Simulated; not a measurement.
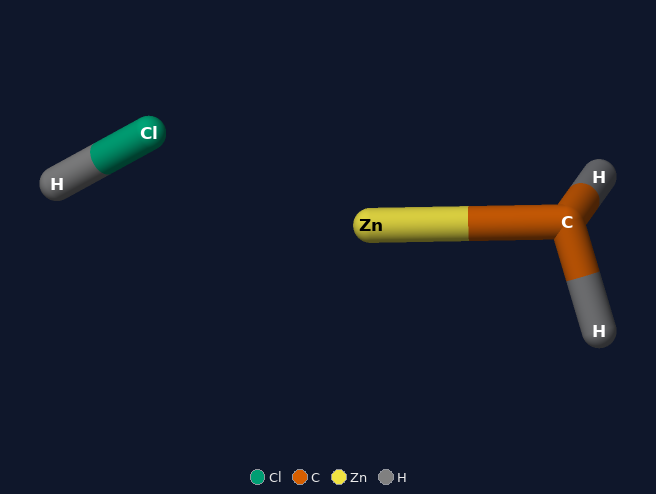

The computed structure is the end point of a PBE0-D4/def2-TZVP optimisation. No frequency run is at hand to confirm it as a minimum. Level of theory: RKS PBE0-D4/def2-TZVPP.

### Give the LUMO energy (Kohn–Sham orbital) at this level.

−2.07 eV.

### What is the HOMO energy (Kohn–Sham orbital)?

−5.10 eV.

Timing: the PBE0-D4/def2-TZVPP run behind this (6 atoms in its input) needed 3.3 s of wall time on 2 threads of Arm Neoverse V2. The host was shared with other jobs. The program was a development build.
